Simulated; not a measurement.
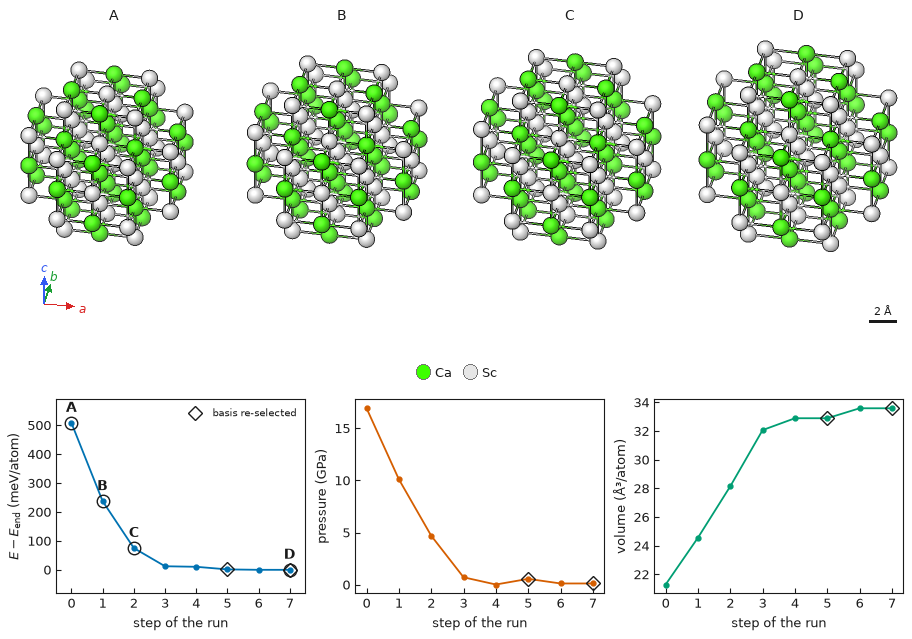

Frames of a relaxation of solid CaSc (a generated structure, set up in Fm-3m) (coarse preliminary run), marked on the history of the run. A ball-and-stick model of the conventional cell (4 times the calculation's cell), seen from a free direction. Lengths and directions refer to the drawn axes.

Method: DFT PBE, scalar-relativistic, plane waves, PAW. (plane-wave cutoff 420 eV; k-point mesh 6 × 6 × 6; occupations gaussian; smearing width 0.1 eV; no spin polarisation; cell and atoms relaxed; force threshold 0.04 eV/Å; at most 70 steps)

Question: Describe the path.

Answer: The atoms keep their places relative to the cell (all moves are under 0.005 Å). The volume changes by +57.7 %, with a = b = c 5.544 → 6.453 Å (+16.4 %). Among the contacts that change: Ca–Sc 2.772 → 3.227 Å. The space group stays Fm-3m (No. 225). After 5 accepted moves (7 points after the start) the energy has fallen by 508 meV per atom. All forces vanish by symmetry, so only the cell relaxes. The pressure goes from 16.92 to 0.12 GPa. At 2 points the geometry stayed and the basis and grid were re-selected for the new cell (energy shift of 9.0 meV per atom at most each time). Energy changes below include the shifts from bases selected anew. From step 0 to 1: volume +15.3 %, energy −271 meV per atom. From step 1 to 2: volume +14.6 %, energy −162 meV per atom. From step 2 to 7: volume +19.3 %, energy −75.2 meV per atom.

```csv
step,"E − E(0), meV/atom","pressure, GPa","volume, Å³/atom",note
0,0.00,16.92,21.297,
1,-270.65,10.11,24.566,
2,-432.74,4.70,28.153,
3,-495.61,0.72,32.074,
4,-497.45,0.02,32.899,
5,-506.48,0.57,32.899,"same geometry, new basis"
6,-507.91,0.13,33.594,
7,-507.97,0.12,33.594,"same geometry, new basis"
```

Time and hardware: the PBE cell relaxation behind this (2 atoms in its input) took 7.5 s of wall time on one thread of Arm Neoverse V2, with a peak memory of 0.31 GiB. Command: `dft run input.yaml --threads 1 --pin off --max-ram 2048MiB --backend cpu --events-out ev --progress --plain --runs-dir out`. The host was shared with other jobs. The program was a development build.
